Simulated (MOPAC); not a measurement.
# Ga2H6S2 (SMILES [SH+]1[GaH2-][SH+][GaH2-]1): a chain of runs, part 2 of 2

MOPAC 23.2.5. The steps go on from the part before.

## 5. Base: a transition-state search at PM6 (run 4)

Contents of ga2h6s2.mop:

```
gnorm=0.1 cycles=150 ts pm6 aux(precision=9) threads=1


S      0.712623 +1     1.370834 +1    -0.769151 +1
Ga     1.518819 +1    -0.791349 +1    -1.285314 +1
S      0.405503 +1    -1.466857 +1     0.634782 +1
Ga    -0.365155 +1     0.724306 +1     1.212069 +1
H      2.351798 +1     0.931416 +1    -0.608972 +1
H      1.474121 +1    -1.569898 +1    -2.540964 +1
H      2.882064 +1     0.004459 +1    -0.801270 +1
H      1.343457 +1    -1.881982 +1     1.511092 +1
H     -1.840702 +1     0.672016 +1     0.998539 +1
H      0.353383 +1     1.224205 +1     2.412509 +1
```

Launch:

```sh
$ mopac ga2h6s2.mop
```

ga2h6s2.out:

```text
MOPAC v23.2.5
PM6 CALCULATION RESULTS

 *  PM6        - The PM6 Hamiltonian to be used
 *  TS         - USE EF ROUTINE FOR TS SEARCH
 *  THREADS=1  - MULTI-THREADING NOT USED
 *  CYCLES=    - DO A MAXIMUM OF 150 STEPS
 *  GNORM      - EXIT WHEN GRADIENT NORM DROPS BELOW 0.100
 *  AUX        - OUTPUT AUXILIARY INFORMATION
gnorm=0.1 cycles=150 ts pm6 aux(precision=9) threads=1

   ATOM   CHEMICAL          X               Y               Z
  NUMBER   SYMBOL      (ANGSTROMS)     (ANGSTROMS)     (ANGSTROMS)

     1       S          0.71262300  *   1.37083400  *  -0.76915100  *
     2      Ga          1.51881900  *  -0.79134900  *  -1.28531400  *
     3       S          0.40550300  *  -1.46685700  *   0.63478200  *
     4      Ga         -0.36515500  *   0.72430600  *   1.21206900  *
     5       H          2.35179800  *   0.93141600  *  -0.60897200  *
     6       H          1.47412100  *  -1.56989800  *  -2.54096400  *
     7       H          2.88206400  *   0.00445900  *  -0.80127000  *
     8       H          1.34345700  *  -1.88198200  *   1.51109200  *
     9       H         -1.84070200  *   0.67201600  *   0.99853900  *
    10       H          0.35338300  *   1.22420500  *   2.41250900  *

          CARTESIAN COORDINATES

    NO.       ATOM           X           Y           Z

     1         S          0.7126      1.3708     -0.7692
     2        Ga          1.5188     -0.7913     -1.2853
     3         S          0.4055     -1.4669      0.6348
     4        Ga         -0.3652      0.7243      1.2121
     5         H          2.3518      0.9314     -0.6090
     6         H          1.4741     -1.5699     -2.5410
     7         H          2.8821      0.0045     -0.8013
     8         H          1.3435     -1.8820      1.5111
     9         H         -1.8407      0.6720      0.9985
    10         H          0.3534      1.2242      2.4125

           Empirical Formula: H6 S2 Ga2  =    10 atoms

      MOLECULAR POINT GROUP   :   C1

      RHF CALCULATION, NO. OF DOUBLY OCCUPIED LEVELS = 12

          Transition state refinement using EF

          HESSIAN CALCULATED NUMERICALLY

 CYCLE:     1 TIME:   0.152 TIME LEFT:  2.00D  GRAD.:    19.532 HEAT: -13.65144
 CYCLE:     2 TIME:   0.004 TIME LEFT:  2.00D  GRAD.:     2.879 HEAT: -13.27978
 CYCLE:     3 TIME:   0.023 TIME LEFT:  2.00D  GRAD.:     1.521 HEAT: -13.29091
 CYCLE:     4 TIME:   0.004 TIME LEFT:  2.00D  GRAD.:     0.541 HEAT: -13.29297
 CYCLE:     5 TIME:   0.008 TIME LEFT:  2.00D  GRAD.:     0.133 HEAT: -13.29355
 CYCLE:     6 TIME:   0.008 TIME LEFT:  2.00D  GRAD.:     0.030 HEAT: -13.29359

     GRADIENT =  0.03012 IS LESS THAN CUTOFF =  0.10000

 -------------------------------------------------------------------------------
 gnorm=0.1 cycles=150 ts pm6 aux(precision=9) threads=1

     GEOMETRY OPTIMISED USING EIGENVECTOR FOLLOWING (TS).
     SCF FIELD WAS ACHIEVED

                              PM6 CALCULATION

          FINAL HEAT OF FORMATION =        -13.29359 KCAL/MOL =     -55.62037 KJ/MOL

          COSMO AREA              =        143.21 SQUARE ANGSTROMS
          COSMO VOLUME            =        139.56 CUBIC ANGSTROMS

          GRADIENT NORM           =          0.03012          =       0.00952 PER ATOM
          IONIZATION POTENTIAL    =          9.193043 EV
          HOMO LUMO ENERGIES (EV) =         -9.193 -1.064
          NO. OF FILLED LEVELS    =         12
          MOLECULAR WEIGHT        =        209.6374         POINT GROUP:  C1

          MOLECULAR DIMENSIONS (Angstroms)

            Atom       Atom       Distance
            H    10    H     6     5.77116
            H     7    H     9     4.26971
            H     8    S     1     4.00707

          SCF CALCULATIONS        =         39

          WALL-CLOCK TIME         =      0.211 SECONDS
          COMPUTATION TIME        =      0.209 SECONDS

   ATOM   CHEMICAL          X               Y               Z
  NUMBER   SYMBOL      (ANGSTROMS)     (ANGSTROMS)     (ANGSTROMS)

     1       S          0.67821622  *   1.36271465  *  -0.78730587  *
     2      Ga          1.52811839  *  -0.79014913  *  -1.27270840  *
     3       S          0.39100161  *  -1.47238341  *   0.62014301  *
     4      Ga         -0.35395642  *   0.72967830  *   1.21520441  *
     5       H          2.35794911  *   0.89838640  *  -0.61384988  *
     6       H          1.53495216  *  -1.53750518  *  -2.54788824  *
     7       H          2.89076767  *   0.02873261  *  -0.76450613  *
     8       H          1.31139615  *  -1.90239352  *   1.50752410  *
     9       H         -1.83313155  *   0.70402849  *   1.04388469  *
    10       H          0.40752439  *   1.21126117  *   2.39979114  *

                             CARTESIAN COORDINATES

   1    S        0.678216224     1.362714654    -0.787305866
   2   Ga        1.528118393    -0.790149131    -1.272708401
   3    S        0.391001608    -1.472383405     0.620143012
   4   Ga       -0.353956419     0.729678295     1.215204413
   5    H        2.357949115     0.898386403    -0.613849883
   6    H        1.534952162    -1.537505176    -2.547888235
   7    H        2.890767672     0.028732608    -0.764506133
   8    H        1.311396154    -1.902393516     1.507524104
   9    H       -1.833131554     0.704028491     1.043884689
  10    H        0.407524394     1.211261169     2.399791143

           Empirical Formula: H6 S2 Ga2  =    10 atoms

      MOLECULAR POINT GROUP   :   C1

                  EIGENVALUES
 -29.92032 -28.11215 -19.84351 -17.95201 -15.71250 -14.26259 -12.67509 -11.67859
 -11.00917 -10.70428  -9.29001  -9.19304  -1.06430  -0.57345  -0.30904   0.19928
   0.39649   0.58717   1.47601   1.50631   1.59776   1.68477   1.79025   1.95451
   2.08820   2.12985   2.31411   2.90106   3.37803   4.06224   4.17076   5.03345

              NET ATOMIC CHARGES AND DIPOLE CONTRIBUTIONS

  ATOM NO.   TYPE          CHARGE      No. of ELECS.   s-Pop       p-Pop       d-Pop
    1          S          -0.379413        6.3794     1.93612     4.35487     0.08842
    2         Ga          -0.334562        3.3346     1.27007     2.06450
    3          S           0.016924        5.9831     1.86476     3.99445     0.12387
    4         Ga          -0.475497        3.4755     1.29189     2.18361
    5          H           0.377146        0.6229     0.62285
    6          H           0.216414        0.7836     0.78359
    7          H           0.056545        0.9435     0.94345
    8          H           0.175219        0.8248     0.82478
    9          H           0.180372        0.8196     0.81963
   10          H           0.166852        0.8331     0.83315
 DIPOLE           X         Y         Z       TOTAL
 POINT-CHG.     3.643    -2.983     0.883     4.791
 HYBRID        -0.225     0.777     0.039     0.810
 SUM            3.417    -2.206     0.923     4.171

          ATOMIC ORBITAL ELECTRON POPULATIONS

     Atom    s        px        py        pz      x^2-y^2     xz        z^2       yz        xy
    1  S   1.93612   1.58382   1.33146   1.43959   0.04341   0.00745   0.01715   0.00881   0.01160
    2 Ga   1.27007   0.63422   0.63234   0.79794
    3  S   1.86476   1.29889   1.54438   1.15117   0.01848   0.06194   0.00631   0.02057   0.01656
    4 Ga   1.29189   0.96967   0.44504   0.76890
    5  H   0.62285
    6  H   0.78359
    7  H   0.94345
    8  H   0.82478
    9  H   0.81963
   10  H   0.83315

 *                    *
 * JOB ENDED NORMALLY *
 *                    *

 TOTAL JOB TIME:             0.21 SECONDS

 == MOPAC DONE ==
```

Wall time 0.24 s (1 thread of Arm Neoverse N1, shared host).

Steps, from the record of the run:

| step | energy from the first frame kept (eV) | largest force (eV/Å) |
| --- | --- | --- |
| 0 | 0.0000 | 0.6048 |
| 1 | 0.0161 | 0.0694 |
| 2 | 0.0156 | 0.0485 |
| 3 | 0.0155 | 0.0159 |
| 4 | 0.0155 | 0.0033 |
| 5 | 0.0155 | 0.0006 |

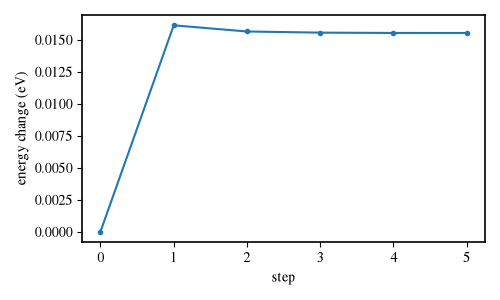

Energy along the run.

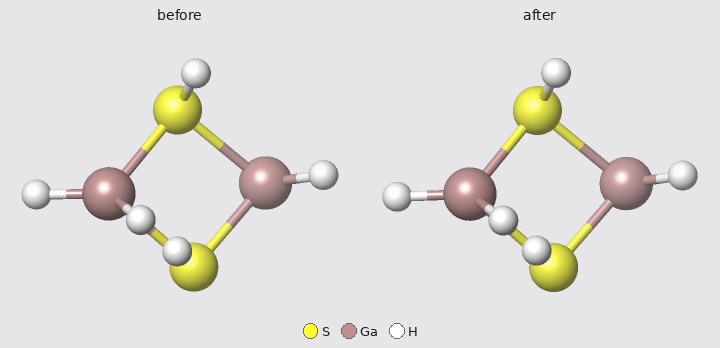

Before and after, at one scale.

After the run. Bond lengths: S1–Ga2 2.365 Å, Ga2–S3 2.311 Å, S1–Ga4 2.340 Å, S3–Ga4 2.400 Å, Ga2–H6 1.478 Å, Ga2–H7 1.669 Å, S3–H8 1.349 Å, Ga4–H9 1.489 Å, Ga4–H10 1.488 Å. Some angles: S1–Ga2–S3 85.6°, Ga2–S1–Ga4 95.0°, Ga2–S3–Ga4 94.9°, S1–Ga4–S3 84.2°, S1–Ga2–H6 129.7°, S1–Ga2–H7 77.5°, S3–Ga2–H6 124.0°, S3–Ga2–H7 107.3°, Ga2–S3–H8 107.3°, Ga4–S3–H8 110.0°.

## 6. Base: vibrational wavenumbers at PM6 (run 5)

Contents of calc.mop:

```
FORCE PM6 AUX(PRECISION=9) THREADS=1
frequencies of Ga2H6S2

S      0.678216 +1     1.362715 +1    -0.787306 +1
Ga     1.528118 +1    -0.790149 +1    -1.272708 +1
S      0.391002 +1    -1.472383 +1     0.620143 +1
Ga    -0.353956 +1     0.729678 +1     1.215204 +1
H      2.357949 +1     0.898386 +1    -0.613850 +1
H      1.534952 +1    -1.537505 +1    -2.547888 +1
H      2.890768 +1     0.028733 +1    -0.764506 +1
H      1.311396 +1    -1.902394 +1     1.507524 +1
H     -1.833132 +1     0.704028 +1     1.043885 +1
H      0.407524 +1     1.211261 +1     2.399791 +1
```

Launch:

```sh
$ mopac calc.mop
```

calc.out, cut to the lines that bear on the results:

```text
MOPAC v23.2.5
PM6 CALCULATION RESULTS
[...]
           Empirical Formula: H6 S2 Ga2  =    10 atoms
      MOLECULAR POINT GROUP   :   C1
[...]
 DIPOLE           X         Y         Z       TOTAL
 POINT-CHG.     3.844     0.105    -2.858     4.791
 HYBRID        -0.797    -0.147     0.010     0.810
 SUM            3.047    -0.043    -2.848     4.171
          GRADIENT NORM =   0.05656
[...]
         ENERGY IS NOT MEANINGFULL. ZERO POINT ENERGY PRINTED
[...]
 FREQUENCY         -1651.20         S  1 -- H  5         -56.8% (-71.5%)     90.2%
[...]
 FREQUENCY            90.49         S  3 -- Ga 4         +28.0% (312.4%)      0.0%
[...]
 FREQUENCY          2380.23         Ga 4 -- H  9         +52.0% ( 72.8%)     99.7%
[...]
 FREQUENCY          2403.37         Ga 2 -- H  6         +98.8% ( 99.5%)    100.0%
[...]
 FREQUENCY          2408.40         Ga 4 -- H 10         +51.6% ( 71.1%)     99.6%
[...]
 FREQUENCY          2680.58         S  3 -- H  8         +99.8% (100.0%)    100.0%
[...]
           FORCE CONSTANT IN CARTESIAN COORDINATES (Millidynes/A)
    ATOM   CHEMICAL       X               Y               Z
   NUMBER   SYMBOL  FORCE CONSTANT  FORCE CONSTANT  FORCE CONSTANT
      1       S        2.449680        2.283876        0.402292
      2      Ga        3.602028        3.426810        2.616513
      3       S        2.507421        3.016223        3.526324
      4      Ga        2.211551        2.916984        5.560923
      5       H       -0.319266        0.409456        0.586042
      6       H        1.472394        1.032609        1.226603
      7       H        1.059248        0.475509        1.756838
      8       H        0.877827        0.716770        3.026706
      9       H        0.532135        0.663870        2.597012
     10       H        0.449272        0.473380        2.874484
[...]
 * JOB ENDED NORMALLY *
[...]
```

Wall time 0.42 s (1 thread of Arm Neoverse N1, shared host).

## 7. Base: the intrinsic reaction coordinate at PM6 (path step 0.2 angstrom) (run 6)

Contents of input.mop:

```
CYCLES=60 X-PRIORITY=0.2 IRC=1* PM6 THREADS=1 AUX(PRECISION=6)
job Ga2H6S2

S 0.678216 1 1.362715 1 -0.787306 1
Ga 1.528118 1 -0.790149 1 -1.272708 1
S 0.391002 1 -1.472383 1 0.620143 1
Ga -0.353956 1 0.729678 1 1.215204 1
H 2.357949 1 0.898386 1 -0.613850 1
H 1.534952 1 -1.537505 1 -2.547888 1
H 2.890768 1 0.028733 1 -0.764506 1
H 1.311396 1 -1.902394 1 1.507524 1
H -1.833132 1 0.704028 1 1.043885 1
H 0.407524 1 1.211261 1 2.399791 1
```

Launch:

```sh
$ mopac input.mop
```

input.out, cut to the lines that bear on the results:

```text
MOPAC v23.2.5
PM6 CALCULATION RESULTS
[...]
          CARTESIAN COORDINATES
    NO.       ATOM           X           Y           Z
     1         S          0.6782      1.3627     -0.7873
     2        Ga          1.5281     -0.7901     -1.2727
     3         S          0.3910     -1.4724      0.6201
     4        Ga         -0.3540      0.7297      1.2152
     5         H          2.3579      0.8984     -0.6139
     6         H          1.5350     -1.5375     -2.5479
     7         H          2.8908      0.0287     -0.7645
     8         H          1.3114     -1.9024      1.5075
     9         H         -1.8331      0.7040      1.0439
    10         H          0.4075      1.2113      2.3998
           Empirical Formula: H6 S2 Ga2  =    10 atoms
      MOLECULAR POINT GROUP   :   C1
[...]
 DIPOLE           X         Y         Z       TOTAL
 POINT-CHG.     3.844     0.105    -2.857     4.791
 HYBRID        -0.797    -0.147     0.010     0.810
 SUM            3.047    -0.043    -2.848     4.171
          GRADIENT NORM =   0.07089
[...]
     POINT   POTENTIAL  +  ENERGY LOST   =   TOTAL      ERROR    REF%   MOVEMENT
       1     -13.29359      0.00000        -13.29359   0.00000     1   %  0.0000
[...]
     POINT   POTENTIAL  +  ENERGY LOST   =   TOTAL      ERROR    REF%   MOVEMENT
       1     -13.29359      0.00000        -13.29359   0.00000     1   %  0.0000
[...]
 * JOB ENDED NORMALLY *
[...]
```

It took 16 s on 1 thread of Arm Neoverse N1, shared host.

Steps, from the record of the run:

| step | energy from the first frame kept (eV) |
| --- | --- |
| 0 | 0.0000 |
| 3 | 0.0062 |
| 6 | 0.0239 |
| 9 | 0.0594 |
| 12 | 0.1173 |
| 15 | 0.2051 |
| 18 | 0.3365 |
| 21 | 0.5231 |
| 24 | 0.7854 |
| 27 | 1.1703 |
| 30 | 1.6605 |
| 33 | 1.7886 |
| 36 | 1.0205 |
| 39 | 0.4207 |
| 42 | 0.0602 |
| 45 | -0.1264 |
| 48 | -0.2117 |
| 51 | -0.2292 |
| 52 | -0.2305 |

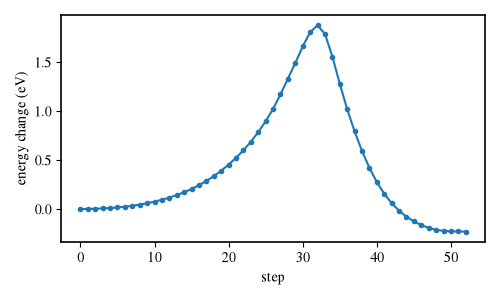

Energy along the run.

## 8. Results

This closing draws on all 2 parts.

| quantity | value |
| --- | --- |
| run 1, PM6: dipole moment | 2.14 D |
| run 1, PM6: HOMO energy | -9.21 eV |
| run 1, PM6: LUMO energy | -0.71 eV |
| run 1, PM6: HOMO–LUMO gap | 8.50 eV |
| run 1, PM6: heat of formation | -61.9 kcal/mol |
| base, run 2: dipole moment | 3.60 D |
| base, run 2: HOMO energy | -9.19 eV |
| base, run 2: LUMO energy | -1.28 eV |
| base, run 2: HOMO–LUMO gap | 7.91 eV |
| base, run 2: heat of formation | -56.6 kcal/mol |
| run 3, PM6: dipole moment | 3.77 D |
| run 3, PM6: HOMO energy | -9.25 eV |
| run 3, PM6: LUMO energy | -0.98 eV |
| run 3, PM6: HOMO–LUMO gap | 8.27 eV |
| run 3, PM6: heat of formation | -13.7 kcal/mol |
| base, run 4: dipole moment | 4.17 D |
| base, run 4: HOMO energy | -9.19 eV |
| base, run 4: LUMO energy | -1.06 eV |
| base, run 4: HOMO–LUMO gap | 8.13 eV |
| base, run 4: heat of formation | -13.3 kcal/mol |
| base, run 5: heat of formation | -13.3 kcal/mol |
| base, run 5: lowest harmonic wavenumber | 1651i cm⁻¹ (imaginary) |
| base, run 5: highest harmonic wavenumber | 2681 cm⁻¹ |
| base, run 6: heat of formation | -13.3 kcal/mol |

The optimisation (run 1, PM6) took 33 steps and changed the energy by -2.220 eV. The optimisation (base, run 2) took 60 steps and changed the energy by -10.185 eV. Bonds broke or formed on the way. 1 mode is imaginary (lowest 1651i cm⁻¹): a first-order saddle point.
